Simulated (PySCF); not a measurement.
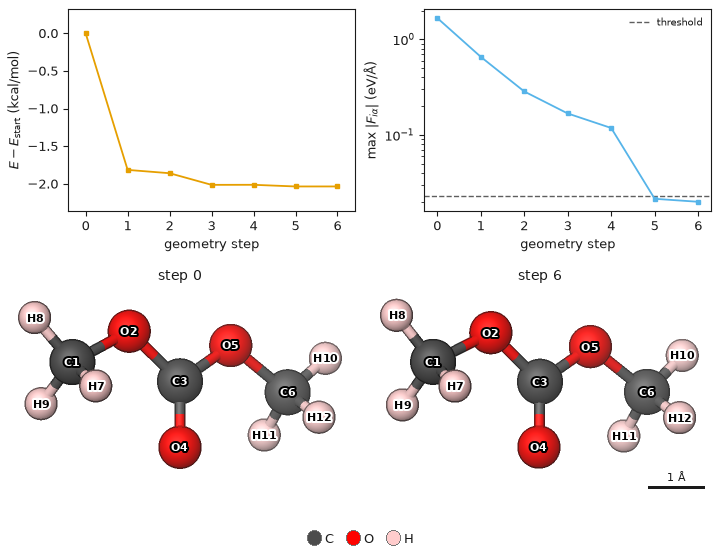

First and last geometry of a relaxation of C3H6O3, with the history of the run. Style: ball-and-stick. Shown at a tilt.

The start comes from MMFF94s.

Computed with PBE0-D3(BJ)/def2-SVP geometry optimisation, gas phase (PySCF 2.14.0, density-fitted response routines). 

What do the curves and the structures tell?

Answer. It converged. The energy falls by 2.04 kcal/mol in 6 geometry steps. Largest force component: 1.7 eV/Å at the start, 0.02 eV/Å at the end. The largest moves after the best rigid fit, 0.077 Å, are those of H8 and H10. By element the largest moves are H 0.077 Å, O 0.041 Å, C 0.016 Å. Some distances before and after: C3–O5 1.356 → 1.328 Å, C3–O4 1.222 → 1.202 Å, C1–O2 1.426 → 1.415 Å, C1–H7 1.095 → 1.100 Å. Bond angles that change, for instance: H7–C1–H9 110.7° → 108.4°. The run took roughly 40 core-seconds on a shared host.

```
step  E − E(0), kcal/mol  largest force component, eV/Å
   0                0.00                         1.6736
   1               -1.82                         0.6574
   2               -1.86                         0.2854
   3               -2.01                         0.1680
   4               -2.01                         0.1184
   5               -2.04                         0.0215
   6               -2.04                         0.0201
```
